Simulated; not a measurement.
# Pair distribution of 79B₂O₃–21CaO (mol %) glass

A 79B₂O₃–21CaO (mol %) glass at 2.34 g/cm³. The cell comes from a melt at 3000 K, run with Guillot and Sator's pair potential (2007) with the boron terms of Wang and co-workers (2018) and cooled to 300 K at 100 K/ps. After that the atoms were relaxed with PBE in the fixed cell. g(r) compares the number of pairs at each distance with that of a uniform spread of atoms; distances are smeared by 0.09 Å. Other pairs aren't drawn.

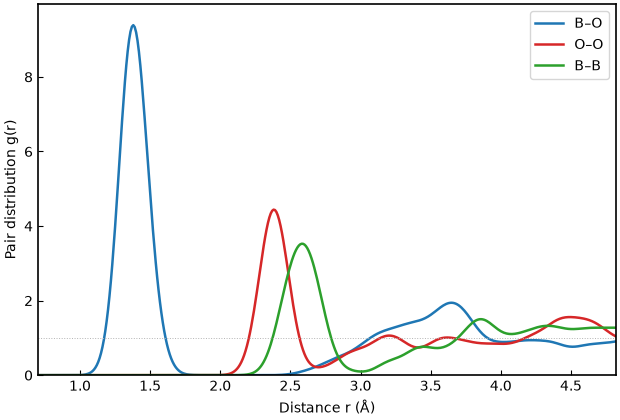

The B–O bonds average 1.40 Å, with a spread of 0.05 Å, and no B–O pair lies between 1.57 and 2.61 Å, so neighbours can be counted without a choice of cutoff: 3.20 for each B atom on average. Real B₂O₃ glass holds many flat rings of three boron atoms (boroxol rings); in this cell there are none. Beyond 4.8 Å, half the width of the box, the cell's own copies would show.

Values given without a source come from calculations.

Measured cost: 51 s on 4 threads of Intel Xeon Platinum 8488C (Sapphire Rapids), shared host (relaxation of atoms, PBE, Ca4B30O49, 83 atoms, k-mesh 1×1×1, cutoff 420 eV).
